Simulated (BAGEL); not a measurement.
# C2H4N2Si (SMILES C=N[SiH2]C#N): B3LYP/6-31G(d) (density fitting with qzvpp-jkfit, spherical functions)

Aim: the energy change on altering one bond length of C2H4N2Si at B3LYP/6-31G* (density fitting with qzvpp-jkfit, spherical functions), from 2 runs. 

The calculation is run with BAGEL 1.2.2.

1 further run of the same task is left out (set aside as unsound or not needed).

## 1. The molecule

C2H4N2Si has 9 atoms, charge 0, and is taken as a singlet. SMILES: `C=N[SiH2]C#N`. The shape is that of a GFN2-xTB optimisation. This is one conformer, not always the lowest.

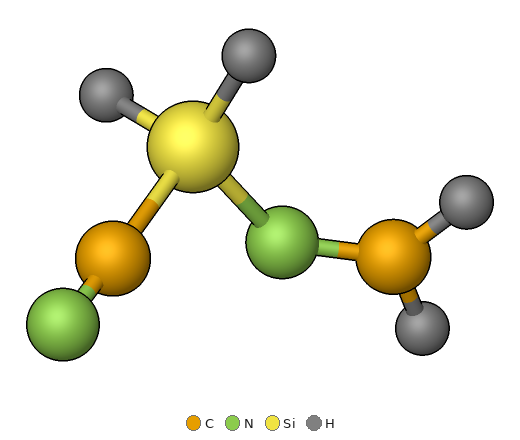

Viewed from a chosen angle; carbon amber, nitrogen green, silicon yellow, hydrogen grey.

## 2. The energy at B3LYP/6-31G(d) (density fitting with qzvpp-jkfit, spherical functions)

calc.json reads:

```json
{ "bagel" : [

{
  "title" : "molecule",
  "basis" : "6-31gs.json",
  "df_basis" : "qzvpp-jkfit",
  "angstrom" : true,
  "geometry" : [
    { "atom" : "C", "xyz" : [       1.347660,       0.824080,       0.994470 ] },
    { "atom" : "N", "xyz" : [       0.669680,       0.554920,      -0.015800 ] },
    { "atom" : "Si", "xyz" : [      -0.938530,       0.053400,      -0.349030 ] },
    { "atom" : "C", "xyz" : [      -0.643660,      -1.575130,      -1.217140 ] },
    { "atom" : "N", "xyz" : [      -0.496650,      -2.579230,      -1.746650 ] },
    { "atom" : "H", "xyz" : [       0.982050,       0.783810,       2.024350 ] },
    { "atom" : "H", "xyz" : [       2.384800,       1.127050,       0.872380 ] },
    { "atom" : "H", "xyz" : [      -1.877610,      -0.228690,       0.743450 ] },
    { "atom" : "H", "xyz" : [      -1.427720,       1.039790,      -1.306010 ] }
  ]
},

{ "title" : "ks", "xc_func" : "b3lyp" },

{ "title" : "print", "file" : "orbitals.molden", "orbitals" : true }

]}
```

The basis set 6-31G* is read from a file made from the Basis Set Exchange's data (not shown).

On the command line:

```console
$ BAGEL_NUM_THREADS=1 BAGEL calc.json > calc.out
```

The log of the run:

```text
* using 1 threads per process

  ===============================================================
  ===============================================================

  *** Geometry ***

  { "atom" : "C", "xyz" : [      2.546708,      1.557286,      1.879276 ] },
  { "atom" : "N", "xyz" : [      1.265512,      1.048647,     -0.029858 ] },
  { "atom" : "Si", "xyz" : [     -1.773565,      0.100911,     -0.659571 ] },
  { "atom" : "C", "xyz" : [     -1.216341,     -2.976564,     -2.300061 ] },
  { "atom" : "N", "xyz" : [     -0.938532,     -4.874038,     -3.300690 ] },
  { "atom" : "H", "xyz" : [      1.855806,      1.481186,      3.825467 ] },
  { "atom" : "H", "xyz" : [      4.506619,      2.129816,      1.648559 ] },
  { "atom" : "H", "xyz" : [     -3.548169,     -0.432161,      1.404917 ] },
  { "atom" : "H", "xyz" : [     -2.698000,      1.964918,     -2.468001 ] },

  Number of auxiliary basis functions:      504

  Since a DF basis is specified, we compute 2- and 3-index integrals:
    o Being stored without compression. Storage requirement is 0.027 GB

  Number of basis functions:       82
  Number of electrons      :       44

    * METHOD: MOLECULE                             0.15

  *** Kohn-Sham DFT ***

    * Removing 16112 points whose weight is below 1.00e-10
    * Grid points: 118042

  === Nuclear Repulsion ===
   185.8532080438

       - DIIS with orbital gradients will be used.

  === KS iteration (b3lyp / 6-31gs.json) ===
      0       -442.54301070          0.14440493           0.23
      1       -436.32222444          0.17365512           0.22
      2       -429.65387183          0.16094816           0.22
      3       -459.83718044          0.12309153           0.22
      4       -463.68835319          0.08758004           0.22
      5       -469.43342963          0.08285334           0.22
      6       -476.69356622          0.04112631           0.22
      7       -474.68585330          0.06285686           0.22
      8       -477.29117971          0.02492770           0.22
      9       -477.19713034          0.02930449           0.22
     10       -477.55242465          0.00827574           0.22
     11       -477.58019064          0.00185445           0.22
     12       -477.58135974          0.00097399           0.22
     13       -477.58182515          0.00014886           0.22
     14       -477.58183522          0.00002229           0.22
     15       -477.58183561          0.00000738           0.22
     16       -477.58183564          0.00000215           0.22
     17       -477.58183564          0.00000186           0.22
     18       -477.58183564          0.00000094           0.21
     19       -477.58183564          0.00000009           0.22
     20       -477.58183564          0.00000003           0.22
     21       -477.58183564          0.00000001           0.22
    * SCF iteration converged.

    * Permanent dipole moment:
           (    0.050676,    -1.278084,    -1.257886) a.u.

    * METHOD: KS                                   5.23

    * METHOD: PRINT                                0.01

  ===============================================================
```

It took 5.7 s on 1 thread of AMD EPYC 9R45 (Zen 5), shared host; peak memory 0.46 GiB.

## 3. The distorted shape, same level

input.json reads:

```json
{ "bagel" : [

{
  "title" : "molecule",
  "basis" : "6-31gs.json",
  "df_basis" : "qzvpp-jkfit",
  "angstrom" : true,
  "geometry" : [
    { "atom" : "C", "xyz" : [       2.151806,       1.074853,       1.161094 ] },
    { "atom" : "N", "xyz" : [       1.473826,       0.805693,       0.150824 ] },
    { "atom" : "Si", "xyz" : [      -0.938530,       0.053400,      -0.349030 ] },
    { "atom" : "C", "xyz" : [      -0.643660,      -1.575130,      -1.217140 ] },
    { "atom" : "N", "xyz" : [      -0.496650,      -2.579230,      -1.746650 ] },
    { "atom" : "H", "xyz" : [       1.786196,       1.034583,       2.190974 ] },
    { "atom" : "H", "xyz" : [       3.188946,       1.377823,       1.039004 ] },
    { "atom" : "H", "xyz" : [      -1.877610,      -0.228690,       0.743450 ] },
    { "atom" : "H", "xyz" : [      -1.427720,       1.039790,      -1.306010 ] }
  ]
},

{
  "title" : "ks",
  "xc_func" : "b3lyp"
},

{
  "title" : "print",
  "file" : "orbitals.molden",
  "orbitals" : true
}

]}
```

The basis set 6-31G* is read from a file made from the Basis Set Exchange's data (not shown).

On the command line:

```console
$ BAGEL_NUM_THREADS=1 BAGEL input.json > input.out
```

The log of the run:

```text
* using 1 threads per process

  ===============================================================
  ===============================================================

  *** Geometry ***

  { "atom" : "C", "xyz" : [      4.066324,      2.031178,      2.194150 ] },
  { "atom" : "N", "xyz" : [      2.785127,      1.522539,      0.285016 ] },
  { "atom" : "Si", "xyz" : [     -1.773565,      0.100911,     -0.659571 ] },
  { "atom" : "C", "xyz" : [     -1.216341,     -2.976564,     -2.300061 ] },
  { "atom" : "N", "xyz" : [     -0.938532,     -4.874038,     -3.300690 ] },
  { "atom" : "H", "xyz" : [      3.375421,      1.955079,      4.140341 ] },
  { "atom" : "H", "xyz" : [      6.026235,      2.603708,      1.963433 ] },
  { "atom" : "H", "xyz" : [     -3.548169,     -0.432161,      1.404917 ] },
  { "atom" : "H", "xyz" : [     -2.698000,      1.964918,     -2.468001 ] },

  Number of auxiliary basis functions:      504

  Since a DF basis is specified, we compute 2- and 3-index integrals:
    o Being stored without compression. Storage requirement is 0.027 GB

  Number of basis functions:       82
  Number of electrons      :       44

    * METHOD: MOLECULE                             0.14

  *** Kohn-Sham DFT ***

    * Removing 14951 points whose weight is below 1.00e-10
    * Grid points: 119203

  === Nuclear Repulsion ===
   166.0263606591

       - DIIS with orbital gradients will be used.

  === KS iteration (b3lyp / 6-31gs.json) ===
      0       -443.69522781          0.13271527           0.23
      1       -425.34938996          0.15791949           0.22
      2       -430.31371521          0.14336158           0.22
      3       -453.08317133          0.17518050           0.22
      4       -474.37153882          0.06782918           0.22
      5       -476.25366058          0.04982500           0.22
      6       -476.63108550          0.03317537           0.22
      7       -477.29144253          0.01485157           0.22
      8       -477.45891913          0.00825485           0.23
      9       -477.48120196          0.00418770           0.22
     10       -477.48919895          0.00112162           0.22
     11       -477.48971100          0.00034484           0.22
     12       -477.48976919          0.00006237           0.22
     13       -477.48977030          0.00003644           0.22
     14       -477.48977113          0.00000613           0.22
     15       -477.48977115          0.00000327           0.22
     16       -477.48977115          0.00000099           0.22
     17       -477.48977115          0.00000045           0.22
     18       -477.48977115          0.00000034           0.22
     19       -477.48977115          0.00000005           0.22
     20       -477.48977115          0.00000002           0.22
     21       -477.48977115          0.00000000           0.22
    * SCF iteration converged.

    * Permanent dipole moment:
           (    0.284458,    -1.161611,    -1.097466) a.u.

    * METHOD: KS                                   5.32

    * METHOD: PRINT                                0.01

  ===============================================================
```

Wall time 5.7 s (1 thread of AMD EPYC 9R45 (Zen 5), shared host); peak memory 0.47 GiB.

## 4. Outcome

At B3LYP/6-31G* (density fitting with qzvpp-jkfit, spherical functions):

| quantity | value |
| --- | --- |
| first shape: total energy | -477.58184 Eh |
| first shape: dipole moment | 4.56 D |
| first shape: HOMO energy | -7.16 eV |
| first shape: LUMO energy | -1.39 eV |
| first shape: HOMO–LUMO gap | 5.77 eV |
| distorted shape: total energy | -477.48977 Eh |
| distorted shape: dipole moment | 4.13 D |
| distorted shape: HOMO energy | -6.17 eV |
| distorted shape: LUMO energy | -2.84 eV |
| distorted shape: HOMO–LUMO gap | 3.34 eV |
| energy change with the N2–Si3 bond stretched from 1.717 to 2.576 Å | 2.505 eV |

With the N2–Si3 bond stretched from 1.717 to 2.576 Å the energy rises by 2.51 eV (58 kcal/mol). The first shape isn't relaxed at this level, so the change isn't measured from a minimum. A restricted reference can't describe the breaking bond well at this length.
